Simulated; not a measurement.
## A small benchmark: atomisation enthalpy at 298 K

8 molecules with oxygen; the atomisation enthalpy at 298 K in kJ/mol, computed less measured. Shapes, held fixed at every level: PBE0-D4/def2-TZVP. Flexible molecules stand in one conformer, not always the lowest. Thermal terms are harmonic and unscaled (PBE0-D4/def2-TZVP); the spin-orbit lowering of the free atoms is taken from their spectra. Programs: an electronic-structure code. Measured values: Active Thermochemical Tables, CRC Handbook of Chemistry and Physics, NIST-JANAF tables.

Levels: A = HF/def2-SVP; B = SPW92/def2-TZVPP; C = wB97X-V/def2-TZVPP; D = CCSD(T)/CBS estimate.

| molecule | from tabulated heats | A | B | C | D |
| --- | --- | --- | --- | --- | --- |
| B(BO)O (diboron dioxide) | 2095 | -581 | +367 | -12 | -15 |
| CHFO (formyl fluoride) | 1646 | -557 | +343 | 0 | -5 |
| CH2O2 (formic acid) | 2030 | -694 | +400 | -3 | -4 |
| C2H6OS (dimethyl sulfoxide) | 3419 | -1141 | +565 | -1 | -3 |
| C3H4F4O (2,2,3,3-tetrafluoro-1-propanol) | 4651 | -1428 | +976 | +25 | +7 |
| C3H8O2 (dimethoxymethane) | 4742 | -1344 | +774 | +5 | -1 |
| C4H6O3 (acetic anhydride) | 5496 | -1615 | +990 | +11 | -13 |
| C4H8O (isobutyraldehyde) | 5076 | -1317 | +748 | -4 | -13 |

**Question.** Which level does best on this set, which worst, and which err to one side?

**Answer.** 
```csv
level,kind,mean error,mean absolute error,worst case
HF/def2-SVP,Hartree–Fock,-1084.6,1084.6,C4H6O3
SPW92/def2-TZVPP,LDA,+645.4,645.4,C4H6O3
wB97X-V/def2-TZVPP,range-separated hybrid,+2.6,7.6,C3H4F4O
CCSD(T)/CBS estimate,coupled cluster or CI,-5.9,7.6,B(BO)O
```

On this set wB97X-V/def2-TZVPP has the smallest mean absolute error and HF/def2-SVP the largest. HF/def2-SVP is too low in 8 of 8; SPW92/def2-TZVPP is too high in 8 of 8; CCSD(T)/CBS estimate is too low in 7 of 8. The CCSD(T) estimate runs low because cores are frozen (4 to 5 kJ/mol a carbon) and zero-point terms are unscaled, so a functional's lead of this size is partly cancellation. The heats of C3H4F4O come from older tables and can be uncertain by 10 kJ/mol or more. The tabulated value of B(BO)O is in doubt (older tables, estimates, or at odds with other calculations) and kept here. Over the 7 molecules whose values aren't doubted the mean absolute errors are A 1156.6; B 685.1; C 7.0; D 6.6. The smallest two are near a tie. For HF/def2-SVP and SPW92/def2-TZVPP the error grows with the size of the molecule. Hartree–Fock lacks correlation and underbinds. T1 is large for B(BO)O (0.022), so single-reference values are less sure there. The CBS estimate extrapolates MP2 from def2-TZVPP and def2-QZVPP and adds CCSD(T) − MP2 in the triple-zeta set or, for some species, extrapolates the CCSD(T) correlation energy itself, cores frozen. The set is small.

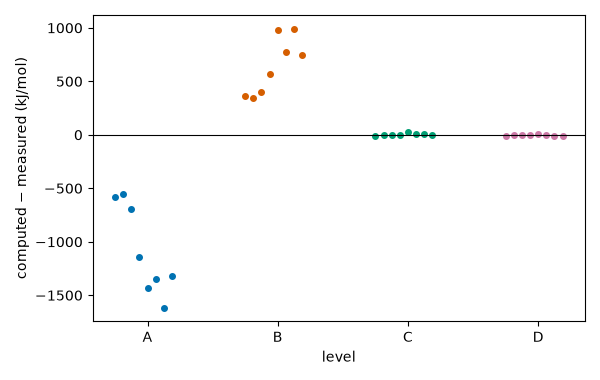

Errors of each level, one point a molecule.

Cost: 32 of the runs behind this (inputs of 4 to 13 atoms) took 0.3 s to 2.4 min of wall time each (median 3.7 s), on 2 to 4 threads of various AMD EPYC, Arm Neoverse and Intel Xeon processors (where recorded), plus one NVIDIA H100 GPU for 8 of the runs. For example: CCSD(T)/def2-SVP single point (8 runs), 0.3 to 11 s each on 2 to 4 threads, plus one NVIDIA H100 GPU for 2 of the runs; wB97X-V/def2-TZVPP single point (8 runs), 1.2 to 11 s each on 2 to 4 threads, plus one NVIDIA H100 GPU for 2 of the runs; PBE0-D4/def2-TZVP vibrational analysis (8 runs), 5.5 s to 2.4 min each on 2 to 4 threads, plus one NVIDIA H100 GPU for 2 of the runs. The times give a sense of scale, and aren't a controlled comparison. Some hosts and some GPUs were shared, and the program was a development build.
